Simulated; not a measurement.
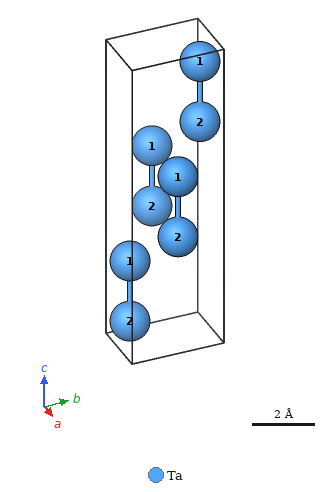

**Figure 1.** The structure (ball-and-stick view of the cell 3 times as large as that of the calculation, set on its symmetry axes, seen slightly off an axis; atoms are numbered from 1 in the order of the input). An atom can appear more than once, as a periodic image.

Run report: Ta, single-point calculation

The run: single-point calculation of Ta (2 atoms in the cell). Method and program: DFT, PBE, plane waves, norm-conserving potentials.

The structure was built on a prototype by a generator; it need not be a known phase. The run did not end well. Figures and captions count atoms from 1; the log counts them from 0 in places.

What the program printed:
```
Engine: dft, aarch64-unknown-linux-gnu
Pseudopotentials: kind: nc
Pseudopotential: Ta, nc, valence charge 27, recommended cutoff 1000 eV (normal), Ta.nc.paw
Functional definition: PBE
  parameter kappa = 0.804
  parameter beta = 0.06672455060314922
  exchange = pbe_x(kappa = kappa, mu = beta*pi^2/3)
  correlation = pbe_c(beta = beta)
Crystal: 2 atoms, lattice volume = 45.802 Å³
Basis set: ecut = 1000 eV, 3287 PW (Γ), exchange–correlation on 96×96×96 points (8 copies of the dense FFT grid, shifted against one another)
Bands: 33, of which v1, the nominal top of the filled ones, is band 27 counted from 1 (26 counted from 0)
Symmetry: 1 space group operations
k-points: 365 of 729 (time reversal used)
Non-local potential: Ta, projectors of the file, l = 0: 2, l = 1: 2, l = 2: 2, l = 3: 2
Initial density: superposition of atomic densities (chi_scale 0.1, normalization cell)
Initial wavefunctions: pseudopotential atomic-orbital guess
Functional: x = pbe(κ = 0.804, μ = 0.2195149727645171), c = pbe(β = 0.06672455060314922)
SCF iter   1: F=—  HF=-16127.283693 eV  |F-HF|=—  |Δ(HF+E_count)|=         —  Δρ=7.36e-2  dr2=2.63e0  ethr=3.10e-3  ⟨swp⟩=6.0  Hψ=44762  notcnv=0  defer=25
preconditioner: auto → Kerker (q_TF=auto, 2.804 Å⁻¹)  [metal: Δε(μ)=0.006 eV  Ē_g=22.621 eV  σ=0.050 eV  W_gap=0.03  n_scr=14 (ndim 8)  ℏωp=38.8 eV  f_vac=0.000  D(μ)=2.38/eV (n_scr^D=14)]
SCF iter   2: F=—  HF=-16126.671804 eV  |F-HF|=—  |Δ(HF+E_count)|=   6.12e-1  Δρ=3.83e-2  dr2=6.83e-1  ethr=3.10e-3  ⟨swp⟩=2.1  Hψ=17890  notcnv=0  defer=208
SCF iter   3: F=—  HF=-16126.490915 eV  |F-HF|=—  |Δ(HF+E_count)|=   1.81e-1  Δρ=9.87e-3  dr2=3.80e-2  ethr=1.27e-3  ⟨swp⟩=2.5  Hψ=18712  notcnv=0  defer=208
SCF iter   4: F=—  HF=-16126.486875 eV  |F-HF|=—  |Δ(HF+E_count)|=   4.04e-3  Δρ=4.09e-3  dr2=1.00e-2  ethr=7.04e-5  ⟨swp⟩=2.4  Hψ=22031  notcnv=0  defer=196
SCF iter   5: F=—  HF=-16126.485121 eV  |F-HF|=—  |Δ(HF+E_count)|=   1.75e-3  Δρ=1.54e-3  dr2=8.77e-4  ethr=1.86e-5  ⟨swp⟩=2.2  Hψ=19577  notcnv=0  defer=196
SCF iter   6: F=—  HF=-16126.485109 eV  |F-HF|=—  |Δ(HF+E_count)|=   1.21e-5  Δρ=6.10e-4  dr2=1.40e-4  ethr=1.62e-6  ⟨swp⟩=2.0  Hψ=20872  notcnv=0  defer=196
SCF iter   7: F=—  HF=-16126.485100 eV  |F-HF|=—  |Δ(HF+E_count)|=   9.09e-6  Δρ=7.13e-5  dr2=1.69e-6  ethr=2.60e-7  ⟨swp⟩=2.1  Hψ=19734  notcnv=0  defer=196
SCF iter   8: F=—  HF=-16126.485332 eV  |F-HF|=—  |Δ(HF+E_count)|=   2.32e-4  Δρ=1.67e-5  dr2=1.20e-7  ethr=3.13e-9  ⟨swp⟩=2.3  Hψ=22226  notcnv=0  defer=196
iter 9 met the thresholds in force, and the SCF goes on for the forces or the stress (scf.convergence.dr2_threshold)
SCF iter   9: F=-16126.485332 eV  HF=-16126.485332 eV  |F-HF|=2.74e-9  |Δ(HF+E_count)|=   4.23e-8  Δρ=4.88e-6  dr2=9.87e-9  ethr=1.85e-10  ⟨swp⟩=7.8  Hψ=48005  notcnv=0
```

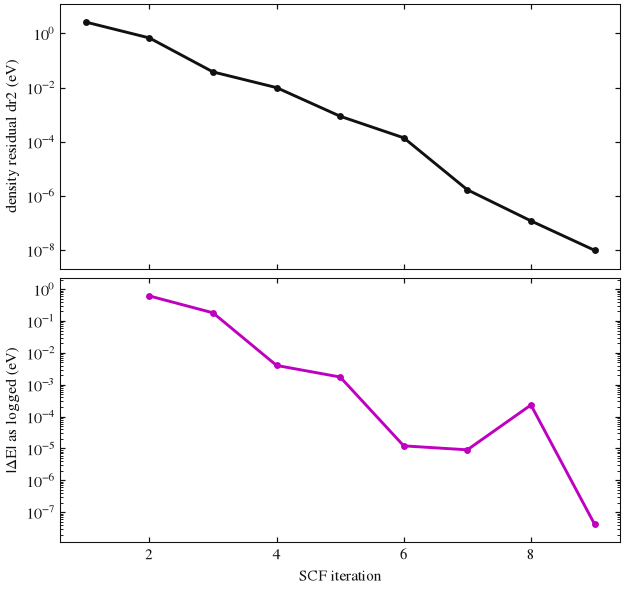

**Figure 2.** Convergence of the self-consistent field: density residual dr2 and size of the energy change against the SCF iteration. The run ended after 9 iterations.

The run was set up as follows.

Input file:
```yaml
crystal:
  lattice:
    - [0.0, 2.839791114, 2.839791114]
    - [2.839791114, 0.0, 2.839791114]
    - [2.839791114, 2.839791114, 0.0]
  atoms:
    - { symbol: Ta, position: [-0.1925, -0.1025, -0.1025] }
    - { symbol: Ta, position: [0.1925, 0.1025, 0.1025] }
  symmetry: { detect: false }
kpoints:
  mp_grid: { grid: [9, 9, 9] }
scf:
  occupations: { method: fermi_dirac, width: 0.05 }
hamiltonian:
  xc: pbe
  pseudopotentials: { kind: nc }
output:
  forces: true
  stress: true
  eigenvalues: true
  populations: true
accuracy: high
```

Run as:
```bash
dft run input.yaml --threads 1 --pin off --max-ram 2048MiB --backend cpu --events-out ev --progress --plain --runs-dir out
```

Outcome:

```json
{"quantity": "outcome", "value": "stopped at the time limit"}
{"quantity": "space group (tolerance 0.01 Å)", "value": "R-3m (166)"}
{"quantity": "hardware", "value": "1 thread of Arm Neoverse V2, 112 GiB of memory available, shared host"}
{"quantity": "wall time", "value": "2.2 min"}
{"quantity": "peak memory", "value": "1.1 GiB"}
```

Settings chosen away from the usual ones: crystal.symmetry = {"detect": false}, accuracy = "high". The run was cut off by its time limit, so the output is incomplete. Warnings of the run: Warning: RAYON_NUM_THREADS=1 ignored (pool sized by the plan → 1); use --threads N
Output fold.
